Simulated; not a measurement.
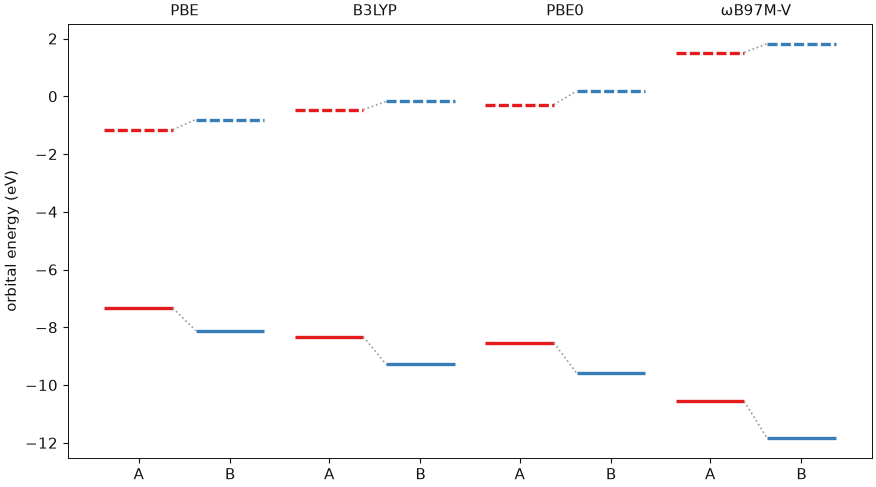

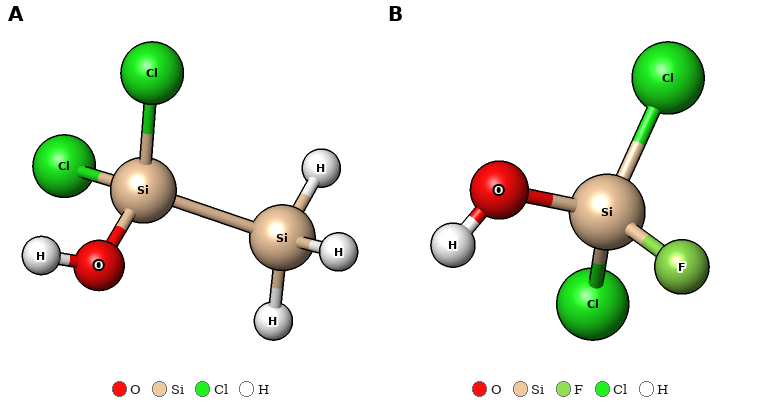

One change: A, Si₂H₄OCl₂ (SMILES O[Si]([SiH3])(Cl)Cl), becomes B, SiHOCl₂F (SMILES O[Si](F)(Cl)Cl). SiH₃ on Si is replaced by F. HOMO (solid) and LUMO (dashed) computed in def2-TZVPP at PBE0-D4/def2-TZVP geometries, both minima by their frequencies, gas phase. Empty levels above zero depend strongly on the basis.

Q: What does the change do to HOMO and LUMO?

A: PBE: the HOMO falls by 0.78 eV, the LUMO rises by 0.35 eV, and the separation goes from 6.18 to 7.31 eV. B3LYP: the HOMO falls by 0.96 eV, the LUMO rises by 0.29 eV, and the separation goes from 7.87 to 9.11 eV. PBE0: the HOMO falls by 1.05 eV, the LUMO rises by 0.47 eV, and the separation goes from 8.25 to 9.77 eV. ωB97M-V: the HOMO falls by 1.27 eV, the LUMO rises by 0.31 eV, and the separation goes from 12.09 to 13.66 eV.

Q: Do the functionals agree on the effect?

A: They agree on the direction for both levels; the HOMO shift lies between −1.27 and −0.78 eV and the LUMO shift between 0.29 and 0.47 eV, while the separations themselves differ by up to 6.4 eV between functionals.
